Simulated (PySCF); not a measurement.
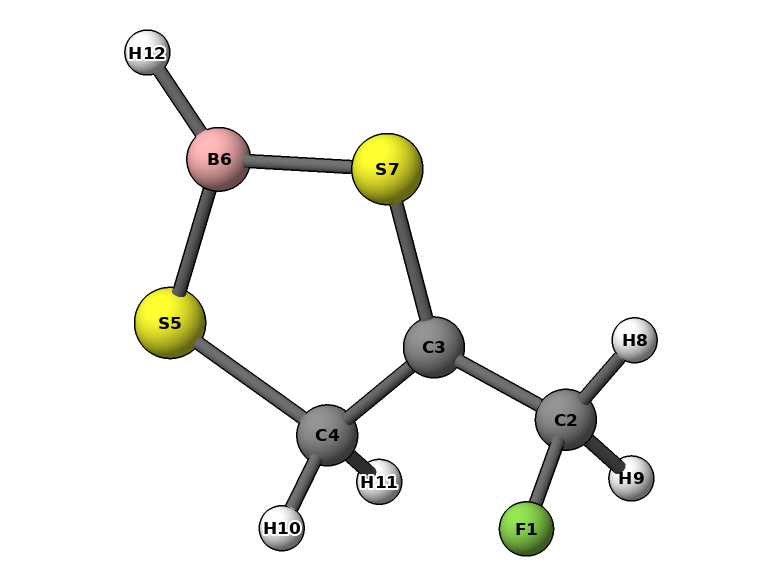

The questions are on Mulliken spin populations. The species is neutral and a spin doublet. Computed geometry: GFN2-xTB optimisation. No frequency run is at hand to confirm it as a minimum. Method: UKS B3LYP, pcH-1 on B C F H S, non-relativistic (PySCF 2.14.0).

List the Mulliken spin populations.

| atom | value (e) |
| --- | --- |
| F1 | 0.03 |
| C2 | −0.03 |
| C3 | 0.79 |
| C4 | −0.07 |
| S5 | 0.04 |
| B6 | 0.05 |
| S7 | 0.10 |
| H8 | 0.00 |
| H9 | 0.02 |
| H10 | 0.05 |
| H11 | 0.04 |
| H12 | 0.00 |

Mulliken values depend strongly on the basis set. The geometry is semi-empirical. Around B such bond lengths and angles can be off by a tenth of an ångström or more and by several degrees, and values that hang on the shape move with them.

Run time: the PySCF run behind this (12 atoms in its input) needed 33 s (wall time) on one thread of AMD EPYC 9R45, with a peak memory of 0.94 GiB. The host was shared, so the time is rough.
